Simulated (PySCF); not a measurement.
**C5H20F2O3Si5: density, localisation and related maps**

```yaml
atoms:
  - { symbol: C, position_ang: [-1.7689, -0.0068, -1.8193] }
  - { symbol: Si, position_ang: [-2.2874, 0.5091, -0.0656] }
  - { symbol: C, position_ang: [-2.0693, -0.9376, 1.1490] }
  - { symbol: C, position_ang: [-0.6908, -1.6050, 1.1061] }
  - { symbol: Si, position_ang: [0.7221, -0.6279, 1.8935] }
  - { symbol: F, position_ang: [0.3721, -0.4338, 3.4634] }
  - { symbol: F, position_ang: [1.9555, -1.6628, 2.0569] }
  - { symbol: C, position_ang: [1.3504, 1.0595, 1.3157] }
  - { symbol: C, position_ang: [1.5471, 1.2436, -0.1931] }
  - { symbol: Si, position_ang: [2.6738, -0.0660, -0.9739] }
  - { symbol: O, position_ang: [1.8477, -1.4666, -0.9143] }
  - { symbol: O, position_ang: [4.0662, -0.2157, -0.1591] }
  - { symbol: Si, position_ang: [5.0899, 0.0362, 1.0744] }
  - { symbol: O, position_ang: [-3.8665, 0.9067, -0.0631] }
  - { symbol: Si, position_ang: [-5.4458, 0.9410, -0.4081] }
  - { symbol: H, position_ang: [-0.7399, -0.3525, -1.8535] }
  - { symbol: H, position_ang: [-1.8600, 0.8223, -2.5154] }
  - { symbol: H, position_ang: [-2.3999, -0.8106, -2.1912] }
  - { symbol: H, position_ang: [-1.6548, 1.7544, 0.3825] }
  - { symbol: H, position_ang: [-2.8269, -1.6923, 0.9196] }
  - { symbol: H, position_ang: [-2.2758, -0.6050, 2.1674] }
  - { symbol: H, position_ang: [-0.4433, -1.8571, 0.0760] }
  - { symbol: H, position_ang: [-0.7436, -2.5537, 1.6509] }
  - { symbol: H, position_ang: [2.3118, 1.2258, 1.8108] }
  - { symbol: H, position_ang: [0.6759, 1.8359, 1.6847] }
  - { symbol: H, position_ang: [1.9640, 2.2365, -0.3711] }
  - { symbol: H, position_ang: [0.5765, 1.2271, -0.6854] }
  - { symbol: H, position_ang: [3.0801, 0.2256, -2.3440] }
  - { symbol: H, position_ang: [2.3028, -2.2736, -0.6877] }
  - { symbol: H, position_ang: [4.5695, -0.6317, 2.2625] }
  - { symbol: H, position_ang: [6.3425, -0.5414, 0.5913] }
  - { symbol: H, position_ang: [5.2010, 1.4839, 1.2764] }
  - { symbol: H, position_ang: [-5.9445, -0.4350, -0.4286] }
  - { symbol: H, position_ang: [-6.0494, 1.7294, 0.6624] }
  - { symbol: H, position_ang: [-5.5935, 1.5707, -1.7201] }
```

Geometry: GFN2-xTB.

Level of theory: PBE0/6-31G*, SCF density, gas phase, non-relativistic in PySCF.

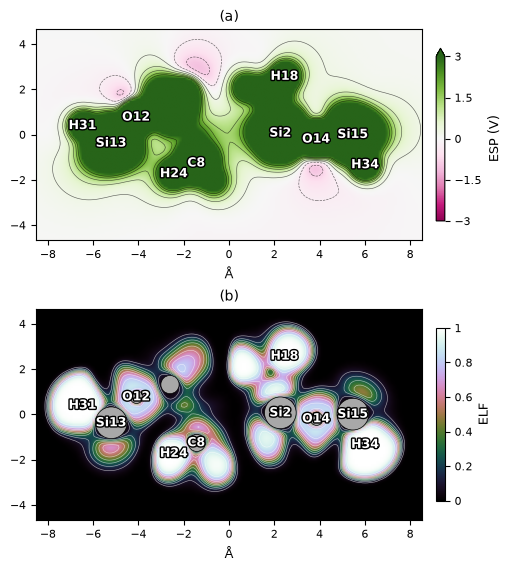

Figure 1. (a) molecular electrostatic potential; (b) ELF on the plane of atoms O14, Si15 and H34. Grey discs cover the atomic cores in the ELF map.

> Interpret the plot.

The plane passes through Si, C, O and H nuclei. Si–O (1.62 Å): the ELF peaks at about 0.85 between the atoms; a polar covalent bond. C–H (1.09 Å): the ELF climbs to about 1 towards the hydrogen, as it does in any bond to H (an ordinary covalent bond to hydrogen). Si–H (1.46 Å): the ELF climbs to about 1 towards the hydrogen. The ELF also peaks beside O14 and O12, away from the bonds: lone-pair regions. In this plane, outside the dense part of the molecule, the potential is most negative (−1.0 V) near O11, which lies off the plane.

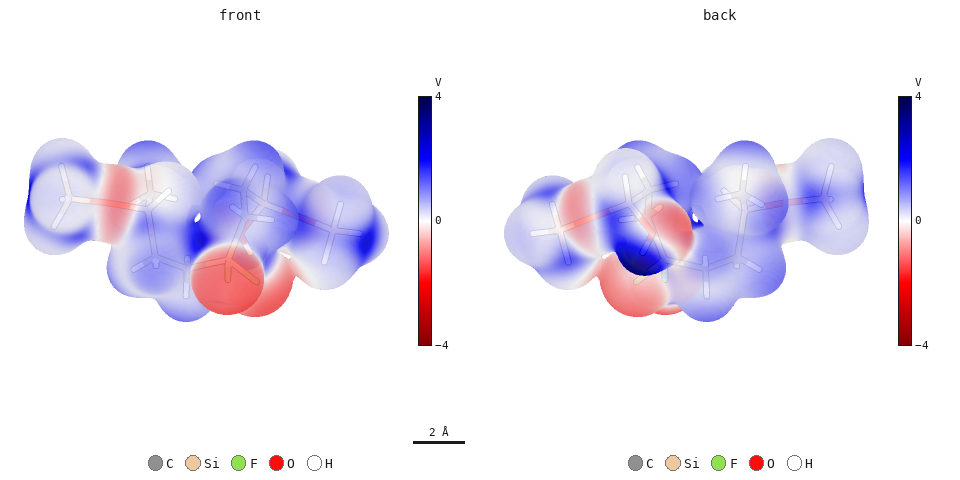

Figure 2. The electrostatic potential painted on the density surface at 0.004 e/bohr³, seen from the front and from behind; red is negative and blue positive.

> Which sites attract a positive test charge, and which a negative one?

A positive charge is drawn to the negative regions and a negative charge to the positive ones. The most negative region (about −1.3 V) lies over F6, the most positive (about +3.1 V) over H29.

The PBE0/6-31G* NMR shielding run behind this (35 atoms in its input) needed 2.7 min of wall time on one thread of Arm Neoverse V1, with a peak memory of 1.7 GiB. The host was shared with other jobs, which can slow a run.
